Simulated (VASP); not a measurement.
# GdCd2 with PBEsol + U: from relaxation to properties, part 5 of 11

What structure does GdCd2 take at this level, and what are its properties? The start is a computed cell from the Materials Project.

VASP 6.6.1, plane waves and PAW; the level of theory is named at each step.

Still holding for the runs below: The k-mesh is coarse for a metal.

So far. Step 5 (Magnetic order: antiferromagnetic, q = (1/2, 1/2, 0)): The energy lies -0.7 meV an atom from the first pattern. The run ends antiferromagnetic with a largest moment of 7.04 μB, and the mesh shows no gap. Step 6 (The orders side by side): The session goes on in this state: ferromagnetic. It is not the lowest: another run lies 0.71 meV an atom lower. Differences this small don't decide the order on unrelaxed cells.

### 7. Relaxing cell and atoms (PBEsol + U)

This step: PBEsol, DFT+U (Gd f 5 eV), spin-polarised from a ferromagnetic start; plane waves and PAW (Gd, Cd) (VASP 6.6.1).

System of this step: GdCd2. The structure is hexagonal, space group P6/mmm (No. 191). The conventional cell has a = 4.965 Å, b = 4.965 Å, c = 3.481 Å, α = 90.00°, β = 90.00°, γ = 120.00°. Gd has 12 Cd at 3.35 Å and 2 Gd at 3.48 Å nearest. Nearest to Cd lie 3 Cd at 2.87 Å and 6 Gd at 3.35 Å. Farther neighbours are not listed.

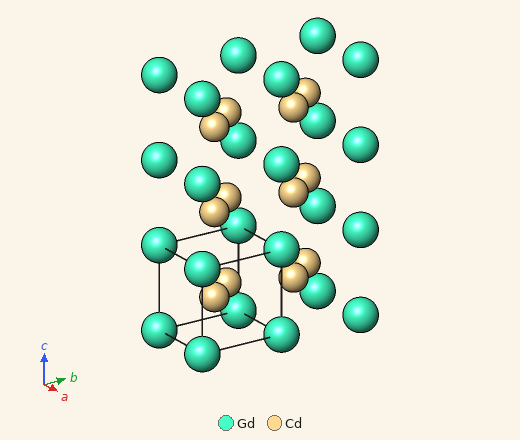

The cell of this step (gadolinium teal, cadmium orange). 1×2×3 cells are drawn. Some periodic images of atoms are drawn too.

The start need not lie at this functional's minimum. ISIF = 3 frees volume, shape and positions, and EDIFFG sets the threshold on forces and stress at which the search stops.

INCAR

```
SYSTEM = GdCd2
PREC = Accurate
ENCUT = 450
EDIFF = 1E-06
NELM = 150
ISMEAR = 1
SIGMA = 0.2
LREAL = .FALSE.
ALGO = Normal
GGA = PS
NBANDS = 33
ISPIN = 2
MAGMOM = 7.04 0.01 0.01
LDAU = .TRUE.
LDAUTYPE = 2
LDAUL = 3 -1
LDAUU = 5 0
LDAUJ = 0 0
LDAUPRINT = 1
LASPH = .TRUE.
LMAXMIX = 6
AMIX = 0.2
BMIX = 1E-04
AMIX_MAG = 0.8
BMIX_MAG = 1E-04
LORBIT = 11
LWAVE = .FALSE.
LCHARG = .FALSE.
KPAR = 8
IBRION = 2
NSW = 60
ISIF = 3
EDIFFG = -0.01
```

POSCAR

```
GdCd2
1.0
    4.9646396048      0.0000000000      0.0000000000
   -2.4823198024      4.2995040184      0.0000000000
    0.0000000000      0.0000000000      3.4808024000
Gd Cd
1 2
Direct
    0.0000000000      0.0000000000      0.0000000000
    0.6666666700      0.3333333300      0.5000000000
    0.3333333300      0.6666666700      0.5000000000
```

KPOINTS

```
Automatic mesh
0
Gamma
5 5 6
0 0 0
```

Potentials, in the order of the species: Gd and Cd (PBE family, release 64).

The run is started by

```
$ mpirun -np 8 vasp_std
```

Output:

```text
[banner, memory and clock lines left out]
running    8 mpi-ranks, on    1 nodes
 distrk:  each k-point on    1 cores,    8 groups
 distr:  one band on    1 cores,    1 groups

 POSCAR found type information on POSCAR GdCd
 POSCAR found :  2 types and       3 ions
 [... a notice as in an earlier step ...]

 [... a notice as in an earlier step ...]

 LDA part: xc-table for (Slater+PW92), standard interpolation
 POSCAR, INCAR and KPOINTS ok, starting setup
 FFT: planning ... GRIDC
 FFT: planning ... GRID_SOFT
 FFT: planning ... GRID
 WAVECAR not read
 entering main loop
       N       E                     dE             d eps       ncg     rms          rms(c)
DAV:   1     0.285257935134E+03    0.28526E+03   -0.16077E+04  3899   0.548E+03
DAV:   2     0.224610965512E+02   -0.26280E+03   -0.23492E+03  3832   0.539E+02
DAV:   3    -0.743379568436E+01   -0.29895E+02   -0.29298E+02  3786   0.132E+02
DAV:   4    -0.103187967783E+02   -0.28850E+01   -0.28684E+01  5083   0.288E+01
DAV:   5    -0.104223444302E+02   -0.10355E+00   -0.10341E+00  4493   0.661E+00    0.409E+01
DAV:   6    -0.149487333948E+02   -0.45264E+01   -0.34164E+00  3878   0.473E+01    0.289E+01
DAV:   7    -0.152089533571E+02   -0.26022E+00   -0.90076E-01  4264   0.149E+01    0.322E+01
DAV:   8    -0.152160206389E+02   -0.70673E-02   -0.55807E-02  3967   0.129E+00    0.350E+01
DAV:   9    -0.151966186551E+02    0.19402E-01   -0.43081E-02  4296   0.327E+00    0.253E+01
DAV:  10    -0.151930333216E+02    0.35853E-02   -0.39981E-02  4294   0.264E+00    0.148E+01
DAV:  11    -0.151978144710E+02   -0.47811E-02   -0.18740E-02  4045   0.318E+00    0.562E+00
DAV:  12    -0.151942657355E+02    0.35487E-02   -0.15164E-02  4085   0.251E+00    0.206E+00
DAV:  13    -0.151944041895E+02   -0.13845E-03   -0.18241E-03  4407   0.367E-01    0.721E-01
DAV:  14    -0.151944078671E+02   -0.36776E-05   -0.44669E-04  4035   0.486E-01    0.257E-01
DAV:  15    -0.151944022077E+02    0.56594E-05   -0.53755E-05  4462   0.767E-02    0.984E-02
DAV:  16    -0.151944007360E+02    0.14717E-05   -0.13343E-05  4260   0.785E-02    0.905E-02
DAV:  17    -0.151943999570E+02    0.77892E-06   -0.24146E-06  3183   0.204E-02
   1 F= -.15194400E+02 E0= -.15193620E+02  d E =-.151944E+02  mag=     7.6643
 curvature:   0.00 expect dE= 0.000E+00 dE for cont linesearch  0.000E+00
 trial: gam= 0.00000 g(F)=  0.661E-43 g(S)=  0.621E-01 ort = 0.000E+00 (trialstep = 0.100E+01)
 search vector abs. value=  0.621E-01
 bond charge predicted
       N       E                     dE             d eps       ncg     rms          rms(c)
DAV:   1    -0.172885012712E+02   -0.20941E+01   -0.28336E+01  4049   0.730E+01    0.294E+01
DAV:   2    -0.158280806212E+02    0.14604E+01   -0.25907E+00  3829   0.292E+01    0.210E+01
DAV:   3    -0.153362400029E+02    0.49184E+00   -0.96343E-01  3986   0.163E+01    0.106E+01
DAV:   4    -0.152930563637E+02    0.43184E-01   -0.10670E-01  4505   0.321E+00    0.455E+00
DAV:   5    -0.152304967588E+02    0.62560E-01   -0.11488E-01  4426   0.513E+00    0.531E+00
DAV:   6    -0.152260885102E+02    0.44082E-02   -0.93177E-03  4205   0.600E-01    0.378E+00
DAV:   7    -0.152141631241E+02    0.11925E-01   -0.17028E-02  4857   0.809E-01    0.268E+00
DAV:   8    -0.152128035608E+02    0.13596E-02   -0.89609E-03  4351   0.539E-01    0.510E-01
DAV:   9    -0.152129276289E+02   -0.12407E-03   -0.24315E-03  4747   0.582E-01    0.457E-01
DAV:  10    -0.152129540457E+02   -0.26417E-04   -0.24350E-04  4046   0.739E-02    0.341E-01
DAV:  11    -0.152129347186E+02    0.19327E-04   -0.18076E-05  4204   0.375E-02    0.178E-01
DAV:  12    -0.152129089517E+02    0.25767E-04   -0.29773E-05  3568   0.107E-01    0.185E-01
DAV:  13    -0.152129109157E+02   -0.19640E-05   -0.88046E-06  4213   0.350E-02    0.652E-02
DAV:  14    -0.152129107878E+02    0.12791E-06   -0.30794E-07  2020   0.598E-03
   2 F= -.15212911E+02 E0= -.15211557E+02  d E =-.185108E-01  mag=     7.6601
[... from here on, the cycles between the ionic steps are left out ...]
   3 F= -.15217052E+02 E0= -.15215824E+02  d E =-.226516E-01  mag=     7.6622
   4 F= -.15217046E+02 E0= -.15215824E+02  d E =-.226460E-01  mag=     7.6624
   5 F= -.15217656E+02 E0= -.15216176E+02  d E =-.609581E-03  mag=     7.6434
   6 F= -.15218596E+02 E0= -.15216686E+02  d E =-.155014E-02  mag=     7.5869
   7 F= -.15218645E+02 E0= -.15216741E+02  d E =-.159859E-02  mag=     7.5737
   8 F= -.15218549E+02 E0= -.15216771E+02  d E =-.150264E-02  mag=     7.5514
   9 F= -.15218613E+02 E0= -.15216767E+02  d E =-.156660E-02  mag=     7.5588
  10 F= -.15218642E+02 E0= -.15216752E+02  d E =-.159617E-02  mag=     7.5669
  11 F= -.15218645E+02 E0= -.15216746E+02  d E =-.159932E-02  mag=     7.5701
  12 F= -.15218647E+02 E0= -.15216746E+02  d E =-.160091E-02  mag=     7.5714
 curvature:  -0.52 expect dE=-0.369E-04 dE for cont linesearch -0.247E-04
 ZBRENT: accuracy reached
 trial: gam= 0.00000 g(F)=  0.144E-43 g(S)=  0.716E-04 ort =-0.187E-03 (trialstep = 0.166E+01)
 search vector abs. value=  0.716E-04
 bond charge predicted
       N       E                     dE             d eps       ncg     rms          rms(c)
DAV:   1    -0.152204126824E+02   -0.17652E-02   -0.40315E-02  3826   0.615E+00    0.172E+00
DAV:   2    -0.152196789264E+02    0.73376E-03   -0.52221E-03  4174   0.946E-01    0.696E-01
DAV:   3    -0.152190505781E+02    0.62835E-03   -0.48286E-04  4101   0.657E-01    0.389E-01
DAV:   4    -0.152188163462E+02    0.23423E-03   -0.26478E-04  4827   0.350E-01    0.262E-01
DAV:   5    -0.152187454331E+02    0.70913E-04   -0.51406E-05  4852   0.127E-01    0.167E-01
DAV:   6    -0.152186554159E+02    0.90017E-04   -0.52700E-05  4390   0.232E-01    0.131E-01
DAV:   7    -0.152186318551E+02    0.23561E-04   -0.50043E-05  4796   0.184E-01    0.722E-02
DAV:   8    -0.152186331895E+02   -0.13344E-05   -0.11594E-05  4297   0.376E-02    0.564E-02
DAV:   9    -0.152186336068E+02   -0.41726E-06   -0.41180E-07  1613   0.902E-03
  13 F= -.15218634E+02 E0= -.15216719E+02  d E =0.132998E-04  mag=     7.5793
 trial-energy change:    0.000013  1 .order   -0.000031   -0.000119    0.000057
 step:   1.1252(harm=  1.1252)  dis= 0.00000  next Energy=   -15.218687 (dE=-0.403E-04)
 reached required accuracy - stopping structural energy minimisation
```

Wall time 3.6 min (8 MPI ranks of Intel Xeon Platinum 8259CL at 2.50GHz (Skylake/Cascade Lake), shared host); peak memory 2.3 GiB; 28 min of CPU time.

OUTCAR, selected parts (step 7):

```text
   NELECT =      42.0000    total number of electrons

atom =   1  type =  1  l = 3

 onsite density matrix

spin component  1

  0.9896  0.0000  0.0000 -0.0000  0.0000  0.0000  0.0000
  0.0000  0.9900 -0.0000  0.0000  0.0000 -0.0000 -0.0000
  0.0000 -0.0000  0.9898  0.0000 -0.0000 -0.0000 -0.0000
 -0.0000  0.0000  0.0000  0.9891 -0.0000  0.0000  0.0000
  0.0000  0.0000 -0.0000 -0.0000  0.9898 -0.0000  0.0000
  0.0000 -0.0000 -0.0000  0.0000 -0.0000  0.9900 -0.0000
  0.0000 -0.0000 -0.0000  0.0000  0.0000 -0.0000  0.9903

spin component  2

  0.0012  0.0000  0.0000 -0.0000  0.0000  0.0000 -0.0000
  0.0000  0.0035  0.0000  0.0000  0.0000 -0.0000  0.0000
  0.0000  0.0000  0.0023 -0.0000 -0.0000  0.0000 -0.0000
 -0.0000  0.0000 -0.0000  0.0014 -0.0000  0.0000 -0.0000
  0.0000  0.0000 -0.0000 -0.0000  0.0023  0.0000  0.0000
  0.0000 -0.0000  0.0000  0.0000  0.0000  0.0035 -0.0000
 -0.0000  0.0000 -0.0000 -0.0000  0.0000 -0.0000  0.0027

 occupancies and eigenvectors

  o =  0.0012  v =  0.0000  0.0000  0.0000  0.0000  0.0000  0.0000  0.0000  1.0000 -0.0000 -0.0000  0.0000 -0.0000 -0.0000  0.0000      0.0000  0.0000  0.0000  0.0000  0.0000  0.0000  0.0000  0.0000  0.0000  0.0000  0.0000  0.0000  0.0000  0.0000
  o =  0.0014  v =  0.0000  0.0000  0.0000  0.0000  0.0000  0.0000  0.0000  0.0000  0.0000 -0.0000 -1.0000 -0.0000  0.0000  0.0000      0.0000  0.0000  0.0000  0.0000  0.0000  0.0000  0.0000  0.0000  0.0000  0.0000  0.0000  0.0000  0.0000  0.0000
  o =  0.0023  v =  0.0000  0.0000  0.0000  0.0000  0.0000  0.0000  0.0000  0.0000  0.0000  0.0000 -0.0000  1.0000 -0.0000 -0.0000      0.0000  0.0000  0.0000  0.0000  0.0000  0.0000  0.0000  0.0000  0.0000  0.0000  0.0000  0.0000  0.0000  0.0000
  o =  0.0023  v =  0.0000  0.0000  0.0000  0.0000  0.0000  0.0000  0.0000 -0.0000  0.0000 -1.0000  0.0000  0.0000  0.0000 -0.0000      0.0000  0.0000  0.0000  0.0000  0.0000  0.0000  0.0000  0.0000  0.0000  0.0000  0.0000  0.0000  0.0000  0.0000
  o =  0.0027  v =  0.0000  0.0000  0.0000  0.0000  0.0000  0.0000  0.0000  0.0000  0.0000  0.0000 -0.0000 -0.0000 -0.0000 -1.0000      0.0000  0.0000  0.0000  0.0000  0.0000  0.0000  0.0000  0.0000  0.0000  0.0000  0.0000  0.0000  0.0000  0.0000
  o =  0.0035  v =  0.0000  0.0000  0.0000  0.0000  0.0000  0.0000  0.0000 -0.0000 -1.0000 -0.0000 -0.0000 -0.0000 -0.0003 -0.0000      0.0000  0.0000  0.0000  0.0000  0.0000  0.0000  0.0000  0.0000  0.0000  0.0000  0.0000  0.0000  0.0000  0.0000
  o =  0.0035  v =  0.0000  0.0000  0.0000  0.0000  0.0000  0.0000  0.0000  0.0000 -0.0003  0.0000  0.0000  0.0000  1.0000 -0.0000      0.0000  0.0000  0.0000  0.0000  0.0000  0.0000  0.0000  0.0000  0.0000  0.0000  0.0000  0.0000  0.0000  0.0000
  o =  0.9891  v = -0.0000 -0.0000  0.0000 -1.0000  0.0000  0.0000  0.0000  0.0000  0.0000  0.0000  0.0000  0.0000  0.0000  0.0000      0.0000  0.0000  0.0000  0.0000  0.0000  0.0000  0.0000  0.0000  0.0000  0.0000  0.0000  0.0000  0.0000  0.0000
  o =  0.9896  v =  1.0000 -0.0000 -0.0000 -0.0000 -0.0000 -0.0000 -0.0000  0.0000  0.0000  0.0000  0.0000  0.0000  0.0000  0.0000      0.0000  0.0000  0.0000  0.0000  0.0000  0.0000  0.0000  0.0000  0.0000  0.0000  0.0000  0.0000  0.0000  0.0000
  o =  0.9898  v = -0.0000  0.0000 -0.0000 -0.0000 -1.0000 -0.0000  0.0000  0.0000  0.0000  0.0000  0.0000  0.0000  0.0000  0.0000      0.0000  0.0000  0.0000  0.0000  0.0000  0.0000  0.0000  0.0000  0.0000  0.0000  0.0000  0.0000  0.0000  0.0000
  o =  0.9898  v = -0.0000  0.0000 -1.0000 -0.0000  0.0000 -0.0000 -0.0000  0.0000  0.0000  0.0000  0.0000  0.0000  0.0000  0.0000      0.0000  0.0000  0.0000  0.0000  0.0000  0.0000  0.0000  0.0000  0.0000  0.0000  0.0000  0.0000  0.0000  0.0000
  o =  0.9900  v =  0.0000  0.0643 -0.0000  0.0000  0.0000  0.9979  0.0000  0.0000  0.0000  0.0000  0.0000  0.0000  0.0000  0.0000      0.0000  0.0000  0.0000  0.0000  0.0000  0.0000  0.0000  0.0000  0.0000  0.0000  0.0000  0.0000  0.0000  0.0000
  o =  0.9900  v =  0.0000 -0.9979 -0.0000  0.0000 -0.0000  0.0643 -0.0000  0.0000  0.0000  0.0000  0.0000  0.0000  0.0000  0.0000      0.0000  0.0000  0.0000  0.0000  0.0000  0.0000  0.0000  0.0000  0.0000  0.0000  0.0000  0.0000  0.0000  0.0000
  o =  0.9903  v = -0.0000  0.0000  0.0000 -0.0000 -0.0000  0.0000 -1.0000  0.0000  0.0000  0.0000  0.0000  0.0000  0.0000  0.0000      0.0000  0.0000  0.0000  0.0000  0.0000  0.0000  0.0000  0.0000  0.0000  0.0000  0.0000  0.0000  0.0000  0.0000

 E-fermi :   3.0124

 spin component 1
 k-point     1 :       0.0000    0.0000    0.0000
  band No.  band energies     occupation
    ...
     21      -4.5792      1.00000
     22      -4.5792      1.00000
     23       1.7837      1.00000
     24       1.7837      1.00000
     25       2.1968      1.00000
     26       4.3386     -0.00000
     27       6.6055     -0.00000
     28       6.6055     -0.00000
     29       6.8904     -0.00000
     30       6.8904     -0.00000
    ...

 k-point     2 :       0.2000   -0.0000    0.0000
  band No.  band energies     occupation
    ...
     21      -4.5700      1.00000
     22      -4.2503      1.00000
     23       0.5736      1.00000
     24       1.9801      1.00000
     25       2.1183      1.00000
     26       5.4486     -0.00000
     27       6.0476     -0.00000
     28       6.0815     -0.00000
     29       6.1398     -0.00000
     30       6.6137     -0.00000
    ...

  Total        0.0213442      0.0213442     -0.0113362      0.0000000     -0.0000000      0.0000000
  in kB        0.4811772      0.4811772     -0.2555605      0.0000000     -0.0000000      0.0000000
  external PRESSURE =       0.2355980 kB  Pullay stress =       0.0000000 kB

 POSITION                                       TOTAL-FORCE (eV/Angst)
 -----------------------------------------------------------------------------------
     -2.45813      4.25760      0.00000         0.000000     -0.000000      0.000000
      2.45813      1.41920      1.69768         0.000000      0.000000      0.000000
     -0.00000      2.83840      1.69768        -0.000000      0.000000     -0.000000
 -----------------------------------------------------------------------------------
    total drift:                               -0.000000      0.000000      0.000000

  FREE ENERGIE OF THE ION-ELECTRON SYSTEM (eV)
  ---------------------------------------------------
  free  energy   TOTEN  =       -15.2186336068 eV

  energy  without entropy=      -15.2128886894  energy(sigma->0) =      -15.21671863

 reached required accuracy - stopping structural energy minimisation

 magnetization (x)
# of ion       s       p       d       f       tot
--------------------------------------------------
    1        0.005  -0.064   0.189   6.907   7.037
    2       -0.012   0.013   0.006   0.000   0.006
    3       -0.012   0.013   0.006   0.000   0.006
--------------------------------------------------
tot         -0.019  -0.039   0.201   6.907   7.050

[... 6 parts as in an earlier step ...]

[... 16 further parts left out ...]
```

CONTCAR:

```
GdCd2
   1.00000000000000
     4.9162546481076506    0.0000000000000000    0.0000000000000000
    -2.4581273240538253    4.2576014167431548    0.0000000000000000
    -0.0000000000000000    0.0000000000000000    3.3953674498886004
  Gd              Cd
     1     2
Direct
     0.0000000000000000    1.0000000000000000    0.0000000000000000
     0.6666666699999979    0.3333333300000021    0.5000000000000000
     0.3333333300000021    0.6666666699999979    0.5000000000000000
```

The magnetic order comes from the search above, where another run lay slightly lower; longer or canted patterns were not tried. The run keeps the 24 symmetry operations of its start, so it cannot find a distortion of lower symmetry.

Relaxation path:

```
step  energy less that of the first step (eV)  largest force (eV/Å)  pressure (GPa)  volume (Å³)
   1                                   0.0000                0.0000           -2.44        74.30
   2                                  -0.0185                0.0000            1.10        70.31
   3                                  -0.0227                0.0000            0.00        71.46
   4                                  -0.0226                0.0000           -0.05        71.51
   5                                  -0.0233                0.0000           -0.09        71.44
   6                                  -0.0242                0.0000           -0.05        71.22
   7                                  -0.0242                0.0000           -0.11        71.17
   8                                  -0.0241                0.0000           -0.07        71.07
   9                                  -0.0242                0.0000           -0.04        71.10
  10                                  -0.0242                0.0000           -0.04        71.14
  11                                  -0.0242                0.0000           -0.05        71.16
  12                                  -0.0242                0.0000           -0.04        71.16
  13                                  -0.0242                0.0000            0.02        71.07
```

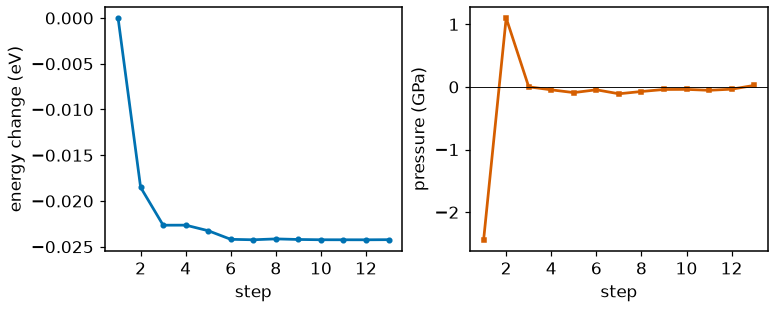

Energy and pressure along the relaxation.

```csv
"conventional cell, symmetrised",before,after,change
a (Å),4.965,4.916,-1.0 %
b (Å),4.965,4.916,-1.0 %
c (Å),3.481,3.395,-2.5 %
volume (Å³/atom),24.77,23.69,-4.3 %
```

The relaxed structure:

```
Gd Cd
1.0
     4.91625    0.00000    0.00000
    -2.45813    4.25760    0.00000
     0.00000    0.00000    3.39537
Gd Cd
1 2
Direct
  0.00000 0.00000 0.00000
  0.66667 0.33333 0.50000
  0.33333 0.66667 0.50000
```

This step gave:

```yaml
electrons: 42
bands: 33
irreducible_k_points: 20
symmetry_operations: 24
free_energy_toten: -15.22 eV
energy_at_zero_smearing: -15.22 eV
fermi_energy: 3.012 eV
pressure: 0.02356 GPa
moment_of_the_cell_from_the_last_line_of_the_log: 7.579 μB
scf_cycles_over_all_ionic_steps: 128
```

Spin moment in the PAW sphere by atom:

```
atom  spin moment in the PAW sphere (μB)
 Gd1                                7.04
 Cd2                                0.01
 Cd3                                0.01
```

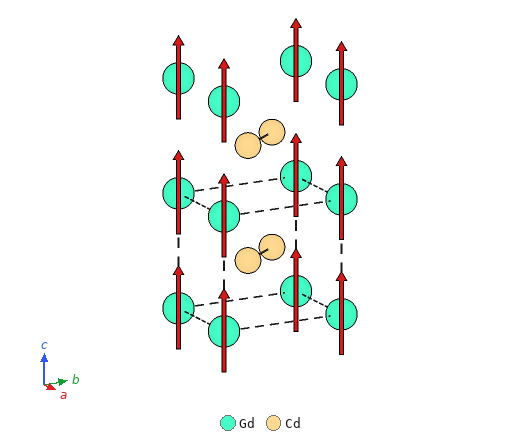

Spin moment in the PAW sphere as arrows, the longest 7.04 μB. Up and down stand for the sign. Arrows give size and sign along the axis of quantisation, drawn up and down the page. 1×1×2 cells are drawn. Some periodic images of atoms are drawn too.

It ends with forces that vanish by symmetry and a pressure of 0.02 GPa.

[end of part 5 of 11]

[Lines on the potential files, build, host, timing and source positions are cut from VASP's logs without a mark.]

[Logs are printed without paths, hosts, clocks, repeated set-up lines and the standing remarks that a program may print on its own settings, such as how far it seeks lower states.]

[Hosts, paths, dates, database ids (printed as entryN), source tags and the programs' standing remarks are cut or masked in the printed files.]

[A measured line is paired with the nearest computed mode of its activity, which favours agreement.]

[In band tables of VASP the shares of atoms and orbitals are scaled to a sum of 1 inside the atoms' spheres.]
